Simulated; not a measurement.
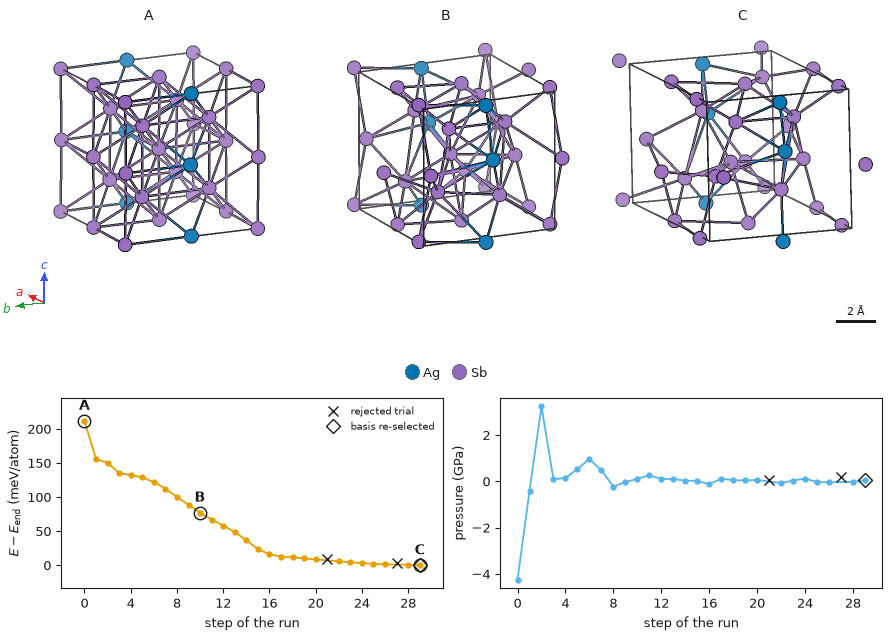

Frames of a relaxation of a crystal of AgSb7 (a generated structure, set up in P1) (coarse preliminary run), marked on the history of the run. A ball-and-stick model of the cell of the calculation, seen from a free direction.

Case: elements placed on the bcc lattice with unlike neighbours.

All numbers below come from DFT PBE, scalar-relativistic, plane waves, PAW. Set-up: plane-wave cutoff 420 eV; k-point mesh 2 × 2 × 2; occupations gaussian; smearing width 0.1 eV; mesh shifted by (0.5, 0.5, 0.5); no spin polarisation; cell and atoms relaxed; force threshold 0.04 eV/Å; at most 50 steps.

**What happens along the run?**

The atom that moves furthest relative to the cell is a Sb atom (1.25 Å along [−2 3 −3]). By element the largest moves are Sb 1.25 Å, Ag 0.80 Å. Cell: a 7.695 → 8.132 Å (+5.7 %), b 7.695 → 7.996 Å (+3.9 %), c 7.695 → 7.462 Å (−3.0 %), α 90.0° → 88.7°, β 90.0° → 86.5°, γ 90.0° → 82.4°. Volume +5.4 %. Among the contacts that change: Sb–Sb 3.342 → 5.272 Å, Sb–Sb 3.349 → 5.130 Å, Sb–Sb 3.344 → 5.013 Å, Ag–Sb 3.315 → 4.896 Å. New near contacts form, among them: Ag–Ag (3.84 → 2.78 Å). Bond angles that change, for instance: Sb–Sb–Sb 179.3° → 112.8°, Sb–Sb–Sb 179.4° → 115.5°, Sb–Sb–Sb 179.2° → 120.7°. The space group stays P1 (No. 1). After 26 accepted moves (29 points after the start) the energy has fallen by 212 meV per atom. The largest force component goes from 0.18 to 0.03 eV/Å. The pressure goes from −4.25 to 0.05 GPa. The line search rejected the trial steps at points 21, 27 of the run, counted from 0. The SCF was repeated once at an unchanged geometry on a basis and grid sized afresh for the cell, which shifted the energy by 1.0 meV per atom at most. Energy changes below include the shifts from bases selected anew. From step 0 to 10: a Sb atom moves most (1.06 Å), volume −0.7 %, energy −135 meV per atom. From step 10 to 29: a Sb atom moves most (0.92 Å), volume +6.1 %, energy −77.3 meV per atom.

| step | E − E(0), meV/atom | largest force component, eV/Å | pressure, GPa | volume, Å³/atom | note |
| --- | --- | --- | --- | --- | --- |
| 0 | 0.00 | 0.1826 | -4.25 | 28.475 |  |
| 1 | -56.04 | 0.4113 | -0.41 | 25.889 |  |
| 2 | -61.67 | 0.1411 | 3.24 | 24.626 |  |
| 3 | -76.66 | 0.1470 | 0.09 | 25.616 |  |
| 4 | -79.27 | 0.1157 | 0.15 | 25.696 |  |
| 5 | -82.90 | 0.2617 | 0.54 | 25.918 |  |
| 6 | -89.68 | 0.3545 | 0.96 | 26.415 |  |
| 7 | -99.27 | 0.3374 | 0.49 | 27.080 |  |
| 8 | -111.62 | 0.2014 | -0.22 | 27.660 |  |
| 9 | -123.03 | 0.2918 | -0.03 | 28.031 |  |
| 10 | -134.59 | 0.2825 | 0.12 | 28.276 |  |
| 11 | -144.87 | 0.2243 | 0.26 | 28.553 |  |
| 12 | -153.54 | 0.1329 | 0.11 | 28.870 |  |
| 13 | -163.04 | 0.2443 | 0.10 | 29.159 |  |
| 14 | -174.98 | 0.2716 | 0.04 | 29.425 |  |
| 15 | -188.04 | 0.3403 | 0.02 | 29.667 |  |
| 16 | -195.63 | 0.1402 | -0.11 | 29.756 |  |
| 17 | -199.07 | 0.1090 | 0.11 | 29.565 |  |
| 18 | -200.16 | 0.1102 | 0.06 | 29.533 |  |
| 19 | -201.75 | 0.0756 | 0.04 | 29.549 |  |
| 20 | -203.13 | 0.1165 | 0.06 | 29.620 |  |
| 21 | -202.12 | 0.1595 | 0.04 | 29.807 | rejected |
| 22 | -205.94 | 0.0707 | -0.06 | 29.782 |  |
| 23 | -207.42 | 0.0749 | 0.04 | 29.843 |  |
| 24 | -208.61 | 0.1185 | 0.13 | 29.982 |  |
| 25 | -209.70 | 0.0993 | -0.03 | 30.066 |  |
| 26 | -210.38 | 0.0534 | -0.04 | 30.039 |  |
| 27 | -208.60 | 0.2118 | 0.18 | 29.874 | rejected |
| 28 | -210.96 | 0.0296 | -0.02 | 29.999 |  |
| 29 | -211.92 | 0.0301 | 0.05 | 29.999 | same geometry, new basis |

Limits of the set-up: the k-point mesh may be coarse for a cell with partly filled bands.

The PBE cell relaxation behind this (16 atoms in its input) needed 7 min of wall time on 4 threads of Arm Neoverse V1, with a peak memory of 1.4 GiB. Launch command: `dft run input.yaml --threads 4 --pin off --max-ram 9216MiB --backend cpu --events-out ev --progress --plain --runs-dir out`. The host was shared, so the time is rough. The program was a development build.
